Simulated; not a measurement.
# Molecular dynamics, with input and output: CH6FOSn (part 3 of 3)

The same run, continued: CH6FOSn, multiplicity 2; UKS PBE-D4/def2-mTZVP. It belongs to a series of runs on one base structure; here: dynamics from the highest image of the converged band.

Geometry of the input (Å):
```
Sn 0.0365  0.0120  0.2176
H  -0.2104  -0.6594  2.0440
C  2.0228  0.0214  -0.5746
H  2.4022  -1.0071  -0.5648
H  2.0144  0.3945  -1.6064
H  2.6596  0.6588  0.0485
H  -1.1073  1.2625  -0.1117
O  -0.6823  -1.7298  -0.5417
H  -1.6210  -1.8699  -0.3109
F  0.5229  0.6723  2.2536
```

**Log, continued**
```
md step   196: t =    98.00 fs  T =  1476.8 K  F+E_penalty+E_count = -11725.63199150 eV  E_kin = 1.527102 eV  conserved = -11724.10488924 eV  (35 SCF iters, 3 dispersion substeps)
md step   197: t =    98.50 fs  T =  1474.6 K  F+E_penalty+E_count = -11725.62732962 eV  E_kin = 1.524875 eV  conserved = -11724.10245466 eV  (35 SCF iters, 3 dispersion substeps)
md step   198: t =    99.00 fs  T =  1396.9 K  F+E_penalty+E_count = -11725.54362346 eV  E_kin = 1.444478 eV  conserved = -11724.09914593 eV  (33 SCF iters, 3 dispersion substeps)
md step   199: t =    99.50 fs  T =  1284.1 K  F+E_penalty+E_count = -11725.42461605 eV  E_kin = 1.327896 eV  conserved = -11724.09672017 eV  (35 SCF iters, 3 dispersion substeps)
these checks for a lower state are left out or cut short: starts, cluster_reference, orbital_swaps, neighbouring_geometries, increment
1120 factors; their error is unknown
mean field -11725.14869418 eV, -430.8912669200 hartree, gradient 1.5e-5 eV, S^2 0.751340; 0 other end points of the search recorded, 0 dependent functions left out
the calculation of the forces begins
reference -11725.14875140 eV, -430.8912690227 hartree; 26, 25 occupied and 90, 91 virtual orbitals, 1120 factors
1120 factors; their error is unknown
mean field evaluation 1664: about -11725.1487 eV, gradient 5.5e-2 eV
mean field -11725.14869418 eV, -430.8912669200 hartree, gradient 2.2e-5 eV, S^2 0.751340; 1 other end points of the search recorded, 0 dependent functions left out
the calculation of the forces begins
reference -11725.14875140 eV, -430.8912690227 hartree; 26, 25 occupied and 90, 91 virtual orbitals, 1120 factors
md step   200: t =   100.00 fs  T =  1170.1 K  F+E_penalty+E_count = -11725.30520905 eV  E_kin = 1.209955 eV  conserved = -11724.09525394 eV  (33 SCF iters, 3 dispersion substeps)
```

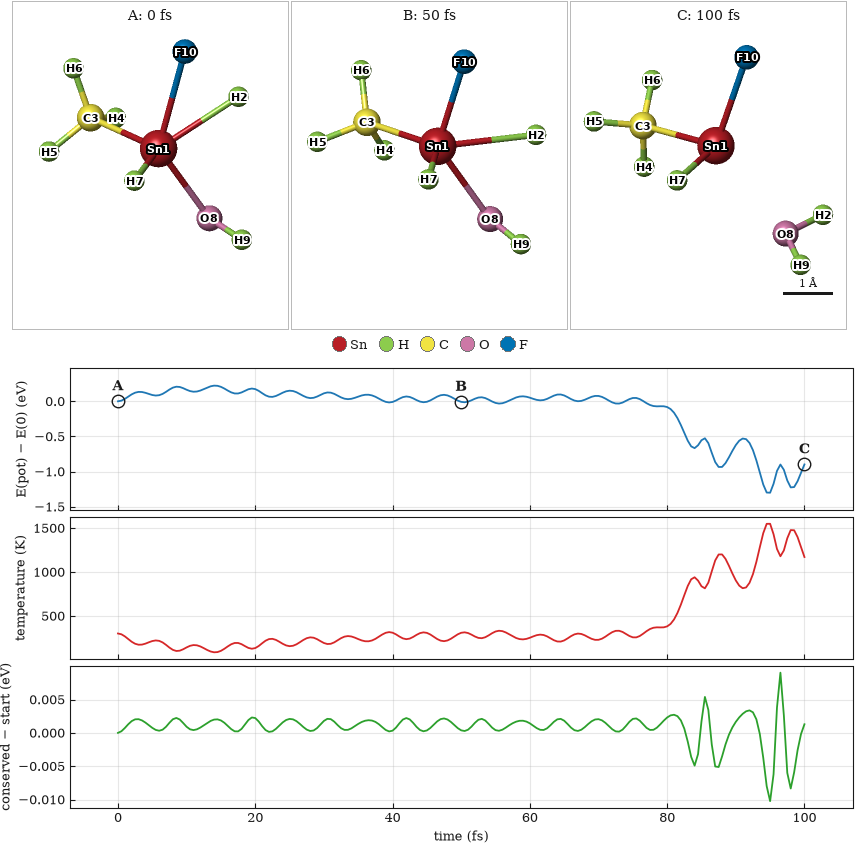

Frames of the molecular dynamics (ball-and-stick, seen at a tilt) above the curves, on which the letters mark them. The trajectory kept here has 201 frames over 100 fs. The temperature starts at 300 K, ranges from 86 to 1548 K and averages 588 K over the second half. The potential energy ends 0.898 eV below its first value. The conserved quantity stays within 0.019 eV. After an unweighted best fit of the last frame on the first, the root-mean-square displacement is 0.96 Å, and H2 has moved furthest (2.13 Å).

```
Total energy: -11725.30526627 eV, -430.8970208382 hartree
Atom 0 at     0.087236     0.085829     0.270427 Å, force     0.573300     0.452462     1.165935 eV/Å
Atom 1 at    -0.543735    -3.109860     0.003414 Å, force    -2.126909     3.270838    -1.949386 eV/Å
Atom 2 at     2.069082    -0.009951    -0.768328 Å, force     0.106859    -0.031607     0.716279 eV/Å
Atom 3 at     1.978985    -0.735570    -1.566310 Å, force    -0.079106    -0.405424    -0.360732 eV/Å
Atom 4 at     2.330873     0.947238    -1.199982 Å, force    -0.088440     0.588987    -0.218638 eV/Å
Atom 5 at     2.910976    -0.295781    -0.111087 Å, force    -0.408656    -0.082342     0.058012 eV/Å
Atom 6 at    -0.880823     1.433853    -0.355838 Å, force     0.019531    -0.001831    -0.145042 eV/Å
Atom 7 at    -0.886984    -2.192647    -0.548253 Å, force     2.017052    -2.588965     1.178162 eV/Å
Atom 8 at    -1.854192    -2.067849    -0.655133 Å, force    -0.036594    -0.932386     0.545872 eV/Å
Atom 9 at     0.359594     0.759196     2.230931 Å, force     0.022964    -0.269732    -0.990461 eV/Å
Dipole moment:    -0.264354    -0.823997    -0.692575 e Å
```

**Trajectory as extended XYZ (Å, eV, eV/Å), 10 of the 201 frames kept, from step=0 to step=200**
```
10
Properties=species:S:1:pos:R:3:forces:R:3 step=0 time_fs=0.0 energy=-11724.40677 temperature=300.0
Sn    0.0365    0.0120    0.2176    0.0071   0.0192  -0.0189
H    -0.2104   -0.6594    2.0440   -0.0136  -0.0009   0.0111
C     2.0228    0.0214   -0.5746   -0.0049   0.0064   0.0001
H     2.4022   -1.0071   -0.5648    0.0026  -0.0020  -0.0060
H     2.0144    0.3945   -1.6064    0.0030  -0.0017   0.0040
H     2.6596    0.6588    0.0485   -0.0037   0.0024   0.0041
H    -1.1073    1.2625   -0.1117    0.0045  -0.0048   0.0035
O    -0.6823   -1.7298   -0.5417   -0.0050  -0.0160  -0.0020
H    -1.6210   -1.8699   -0.3109   -0.0021  -0.0022   0.0006
F     0.5229    0.6723    2.2536    0.0121  -0.0004   0.0033
10
Properties=species:S:1:pos:R:3:forces:R:3 step=22 time_fs=11.0 energy=-11724.27033 temperature=168.5
Sn    0.0461    0.0139    0.2196   -0.5499   0.2319   0.5338
H    -0.1055   -0.8405    1.9396   -0.0685   0.0246   0.0415
C     1.9851    0.0269   -0.5729    0.0718  -0.1959  -0.3214
H     2.2071   -1.0325   -0.6864    0.4291  -0.2432  -0.0666
H     1.8626    0.4533   -1.5704    0.2756   0.1560  -0.2262
H     2.7566    0.5498   -0.0002   -0.1616  -0.0111   0.0816
H    -1.0483    1.2243   -0.3543   -0.0532   0.0051   0.2508
O    -0.6928   -1.7375   -0.5346    1.1970   0.0811  -0.1856
H    -1.6262   -1.9158   -0.4237   -0.9634   0.0148   0.2284
F     0.5009    0.6816    2.2654   -0.1768  -0.0633  -0.3362
10
Properties=species:S:1:pos:R:3:forces:R:3 step=44 time_fs=22.0 energy=-11724.34092 temperature=236.5
Sn    0.0510    0.0176    0.2264   -0.1721  -0.0704   0.4284
H    -0.0771   -0.9971    1.8694   -0.0875   0.0126  -0.0345
C     1.9680    0.0003   -0.6194    0.8427   0.3563   0.1558
H     2.3078   -1.0039   -0.8409   -0.0482  -0.5265  -0.0327
H     1.9743    0.5629   -1.5506   -0.0826   0.2187  -0.2850
H     2.7045    0.4561    0.0581   -0.1319   0.0254   0.0183
H    -1.0580    1.2093   -0.3379   -0.0802   0.0384   0.2421
O    -0.6882   -1.7514   -0.5315    0.0841   0.1721   0.1276
H    -1.6568   -1.7815   -0.4227   -0.1492  -0.0991   0.0097
F     0.4691    0.6870    2.2568   -0.1750  -0.1274  -0.6298
10
Properties=species:S:1:pos:R:3:forces:R:3 step=67 time_fs=33.5 energy=-11724.37620 temperature=270.9
Sn    0.0544    0.0212    0.2377    0.3172   0.1392   0.0589
H    -0.1509   -1.1627    1.7642   -0.0613  -0.1156  -0.0394
C     2.0187   -0.0174   -0.6877   -0.3025   0.5670   1.2248
H     2.2885   -1.0373   -0.9553    0.0251  -0.1281  -0.0829
H     2.0613    0.6762   -1.5274    0.0216   0.0017  -0.1937
H     2.6357    0.3676    0.1516    0.1581  -0.2317  -0.5182
H    -1.1511    1.2198   -0.0571   -0.0101  -0.0644  -0.0686
O    -0.6878   -1.7553   -0.5191   -1.0549   0.1689   0.1797
H    -1.6823   -1.7336   -0.4175    0.8604  -0.2019  -0.0903
F     0.4258    0.6848    2.2089    0.0465  -0.1351  -0.4704
10
Properties=species:S:1:pos:R:3:forces:R:3 step=89 time_fs=44.5 energy=-11724.41984 temperature=312.9
Sn    0.0603    0.0261    0.2496    0.3375   0.3692   0.1373
H    -0.2918   -1.4363    1.6081   -0.0039  -0.0755  -0.1263
C     2.0433   -0.0063   -0.6953   -0.1339  -0.1720   0.4896
H     2.1898   -1.0147   -1.0846   -0.0688  -0.2628  -0.0496
H     2.1139    0.6824   -1.5356   -0.1225   0.2980  -0.1130
H     2.8562    0.2019    0.0269   -0.4550   0.0669  -0.0629
H    -1.2439    1.1532    0.1369    0.0399  -0.0469  -0.3901
O    -0.7007   -1.7487   -0.5009   -0.2095  -0.2847  -0.1338
H    -1.6751   -1.8692   -0.4053    0.3568   0.1978   0.1223
F     0.3870    0.6742    2.1356    0.2595  -0.0902   0.1264
10
Properties=species:S:1:pos:R:3:forces:R:3 step=111 time_fs=55.5 energy=-11724.43878 temperature=331.3
Sn    0.0693    0.0339    0.2617   -0.0166  -0.0682  -0.7381
H    -0.4274   -1.7800    1.3304    0.1717   0.1635   0.0000
C     2.0308   -0.0133   -0.6955   -0.5120   0.1370   0.5013
H     2.0420   -0.9804   -1.1824    0.2517  -0.4274  -0.2063
H     2.0483    0.7652   -1.4520    0.0754   0.2862  -0.2634
H     2.8807    0.1144   -0.0034   -0.3929  -0.0854  -0.0305
H    -1.2963    1.0507   -0.0634    0.1527   0.0500  -0.1595
O    -0.7081   -1.7577   -0.4923    0.7522  -0.2943  -0.2887
H    -1.6368   -1.8696   -0.2564   -0.7477   0.0118   0.1121
F     0.3630    0.6596    2.0722    0.2653   0.2270   1.0731
10
Properties=species:S:1:pos:R:3:forces:R:3 step=133 time_fs=66.5 energy=-11724.39641 temperature=290.4
Sn    0.0779    0.0410    0.2668   -0.4315  -0.5373  -1.2523
H    -0.3602   -1.9504    1.0515    0.2487   0.3089  -0.0108
C     1.9637   -0.0253   -0.7053    0.2845   0.1804   0.9197
H     2.0785   -0.9353   -1.2741   -0.0546  -0.4637  -0.2846
H     2.0483    0.8414   -1.3460    0.1842   0.3897  -0.3307
H     2.7229    0.0122    0.0933    0.0343   0.0525  -0.2650
H    -1.1861    1.0081   -0.4257    0.0575   0.1733   0.2540
O    -0.7155   -1.7941   -0.4899    0.3135  -0.3924  -0.0209
H    -1.6413   -1.7716   -0.2063   -0.7673  -0.1410  -0.1174
F     0.3548    0.6585    2.0699    0.1306   0.4296   1.1080
10
Properties=species:S:1:pos:R:3:forces:R:3 step=156 time_fs=78.0 energy=-11724.47399 temperature=365.4
Sn    0.0827    0.0446    0.2611   -0.2783   0.9647   0.1873
H    -0.1350   -1.8268    0.7151   -0.8793  -0.4790  -0.2704
C     1.9263   -0.0224   -0.7050    1.5821   0.0580   0.3883
H     2.0224   -0.8889   -1.3593   -0.1074  -0.2047  -0.1037
H     2.1487    0.8795   -1.2718   -0.1037   0.2962  -0.2484
H     2.7111   -0.0883    0.0827   -0.2645  -0.0878  -0.3400
H    -1.0082    1.1402   -0.5299   -0.1177  -0.0032   0.2860
O    -0.7437   -1.8634   -0.4810   -0.4016  -0.5672  -0.3081
H    -1.7394   -1.8334   -0.4040    0.5953  -0.1996   0.3914
F     0.3543    0.6831    2.1329   -0.0250   0.2225   0.0178
10
Properties=species:S:1:pos:R:3:forces:R:3 step=178 time_fs=89.0 energy=-11725.20385 temperature=1070.5
Sn    0.0848    0.0580    0.2583   -0.0991   1.2265   1.6636
H    -0.5378   -2.3442    0.5100    0.1601   0.9051  -2.8501
C     1.9981   -0.0089   -0.7232   -0.0383  -0.4514   0.4084
H     1.8740   -0.8316   -1.4235    0.2500  -0.2637  -0.3388
H     2.1488    0.9153   -1.2646    0.3352   0.4143  -0.1420
H     2.7914   -0.2499    0.0074   -0.1655   0.2450  -0.2942
H    -0.9585    1.3262   -0.3883    0.0483  -0.1039  -0.1013
O    -0.7858   -1.9791   -0.5201   -1.0944  -2.3980   3.3268
H    -1.7700   -2.0755   -0.2961    0.5576   0.5012  -1.0219
F     0.3553    0.7222    2.2000    0.0460  -0.0749  -0.6504
10
Properties=species:S:1:pos:R:3:forces:R:3 step=200 time_fs=100.0 energy=-11725.30521 temperature=1170.1
Sn    0.0872    0.0858    0.2704    0.5733   0.4525   1.1659
H    -0.5437   -3.1099    0.0034   -2.1269   3.2708  -1.9494
C     2.0691   -0.0100   -0.7683    0.1069  -0.0316   0.7163
H     1.9790   -0.7356   -1.5663   -0.0791  -0.4054  -0.3607
H     2.3309    0.9472   -1.2000   -0.0884   0.5890  -0.2186
H     2.9110   -0.2958   -0.1111   -0.4087  -0.0823   0.0580
H    -0.8808    1.4339   -0.3558    0.0195  -0.0018  -0.1450
O    -0.8870   -2.1926   -0.5483    2.0171  -2.5890   1.1782
H    -1.8542   -2.0678   -0.6551   -0.0366  -0.9324   0.5459
F     0.3596    0.7592    2.2309    0.0230  -0.2697  -0.9905
```

**Summary**

```csv
quantity,value
outcome,finished
mean temperature over the second half,588 K
trajectory,"200 steps, 100 fs"
ensemble,nve
temperature in the input,300.0 K
time step,0.5 fs
potential energy (last step),−11725.3053 eV
mean-field energy (last step),−11725.1488 eV
⟨S²⟩ (last step),0.751
largest force (length of the vector) (last step),4.361 eV/Å
wall time,5.9 min (CPU time 23 min)
peak memory,0.2 GiB
```

**Notes**

So short a trajectory is not equilibrated.

Hardware: 4 threads of Arm Neoverse V2. The host was shared, and the program was a development build.
